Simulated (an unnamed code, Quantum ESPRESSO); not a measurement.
**CaF2 [001], fluorite: uniaxial strain and lateral response**

The c axis is held at a set length while the cell relaxes sideways. How do the lateral strain and the stress follow? The strained cell has c along the load; unstrained it is a = 3.8320 Å, b = 3.8320 Å, c = 5.4193 Å, α = 90.00°, β = 90.00°, γ = 90.00°, with 6 atoms.

Calculated with Quantum ESPRESSO 7.5, PBEsol, GBRV 1.5 ultrasoft potentials, cutoff 680 eV, Fermi–Dirac smearing 0.02 eV, k-mesh 7×7×5, no spin polarisation, no spin-orbit coupling.

Relaxed positions at 0 %:

```
atom       x       y       z
  Ca  0.0000  0.0000  0.0000
  Ca  0.5000  0.5000  0.5000
   F  0.5000  0.0000  0.2500
   F  0.5000  0.0000  0.7500
   F  0.0000  0.5000  0.7500
   F  0.0000  0.5000  0.2500
```

```
ε_c (%)   a (Å)   c (Å)  ε_a (%)  σ (GPa, tension positive)
     −3  3.8583  5.2567    0.687                      −4.55
     −1  3.8407  5.3651    0.228                      −1.47
      0  3.8320  5.4193    0.000                       0.00
      1  3.8234  5.4735   −0.224                       1.44
      2  3.8158  5.5277   −0.423                       2.86
      3  3.8080  5.5819   −0.628                       4.24
```

**Question.** Fit both responses and give the free strain and the stress at −2 %, a row left out above.

Least squares with y = y0 + y1 ε + y2 ε² (ε in %) gives ε_a = 0.000 + (−0.2196) ε + (0.0034) ε² and σ = 0.00 + (1.464) ε + (−0.017) ε² GPa. The linear terms put the ratio of free to applied strain at −0.220 and the Young modulus at 146 GPa.

At −2 % the free strain comes out as 0.452 %. The run itself gives 0.461 %, so the estimate misses by 0.009 %; the fitted rows themselves lie up to 0.008 % off the law.

The stress comes out as −3.00 GPa. The run itself gives −2.98 GPa, so the estimate misses by 0.02 GPa; the fitted rows themselves lie up to 0.01 GPa off the law.

Along a cube axis ν = C12/(C11 + C12) and Y = (C11 − C12)(C11 + 2C12)/(C11 + C12), so C11 = Y(1 − ν)/[(1 + ν)(1 − 2ν)] = 167 GPa and C12 = 47 GPa.

The negative ε² term means that the crystal stiffens in compression and softens in tension.

The same fit over all rows at other levels or in other programs gives the strain ratio = −0.221 with PBEsol (unnamed code).

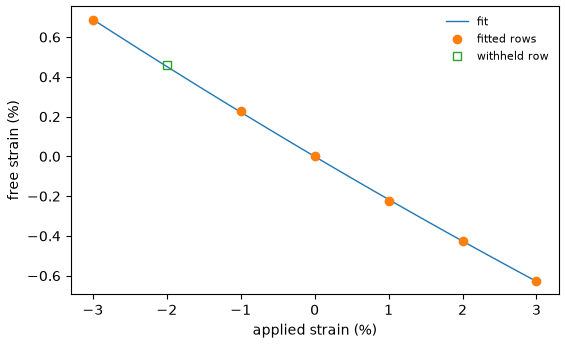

The fitted law, the rows behind it and the withheld row.

Measured cost of this study's runs, whether or not they are used above (PBEsol, CaF2), on shared hosts:

| program | run | atoms | k-mesh | cutoff | hardware | runs | wall time |
| --- | --- | --- | --- | --- | --- | --- | --- |
| unnamed code | cell relaxation | 3 | 9×9×9 | 600 eV | 4 threads of Arm Neoverse V1 | 1 | 2.5 s |
| unnamed code | cell relaxation and bands | 6 | 7×7×5 | 600 eV | 4 threads of Arm Neoverse V1 | 7 | 8.9 to 10 s each |

[Logs are printed without paths, hosts, clocks, repeated set-up lines and the standing remarks that a program may print on its own settings, such as how far it seeks lower states.]
